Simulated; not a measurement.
**C₄HK: density, localisation and related maps**

```xyz
6

C    -0.1892    0.9519   -0.1320
C    -0.7264   -0.0250    0.5503
C     1.6502   -1.0277   -0.3282
C     0.8382   -0.0588   -0.2798
K     0.1274   -2.6431    1.1422
H    -0.2923    1.9754   -0.4887
```

Geometry: B3LYP-D3(BJ)/def2-SVP.

The calculation used an electronic-structure code, isolated molecule in a Gaussian basis; Kohn-Sham density functional theory, functional PBE0.

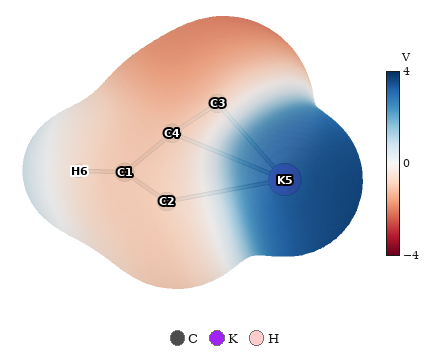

Figure 1. The molecular electrostatic potential painted on the density surface at 0.001 e/bohr³, seen at a tilt; red is negative and blue positive.

Where is the surface potential most negative and most positive?

The most negative region (about −2.0 V) lies over C3, the most positive (about +3.7 V) over K5.

What dipole moment does the calculation give?

Its dipole moment is 6.93 D.

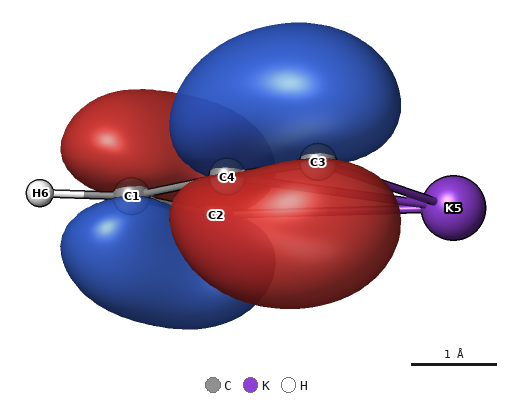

Figure 2. The HOMO at ±0.1 Å⁻³ᐟ² (blue and red are the two phases), seen from one side.

Where does this orbital lie, and at what energy?

Its weight (Hirshfeld) is mainly on C3 (about 40 %), C4 (about 25 %), C2 (about 15 %) and C1 (about 15 %); it changes sign across the molecular plane (π type); π-bonding across C1–C2 and C3–C4; π-antibonding (a node) across C1–C4. Its energy is −5.38 eV.

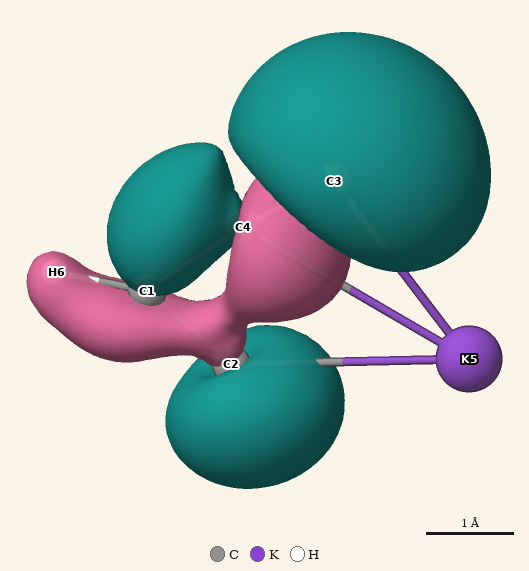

Figure 3. The HOMO−1 at ±0.08 Å⁻³ᐟ² (teal and pink are the two phases), seen at a tilt.

Where does this orbital lie, and at what energy?

By Hirshfeld shares it lies mainly on C3 (about 60 %), C4 (about 15 %) and C2 (about 15 %); it is symmetric in the molecular plane (an in-plane orbital: σ, lone-pair or in-plane π type). Its energy is −6.68 eV.

Cost: the run behind this (6 atoms in its input) took 4.8 s (wall time) on 2 threads of Arm Neoverse V2. Command: `dft run input.yaml --threads 2 --pin off --max-ram 4350MiB --events-out events.jsonl --progress --plain --runs-dir runs`. The host was shared with other jobs. The program was a development build.
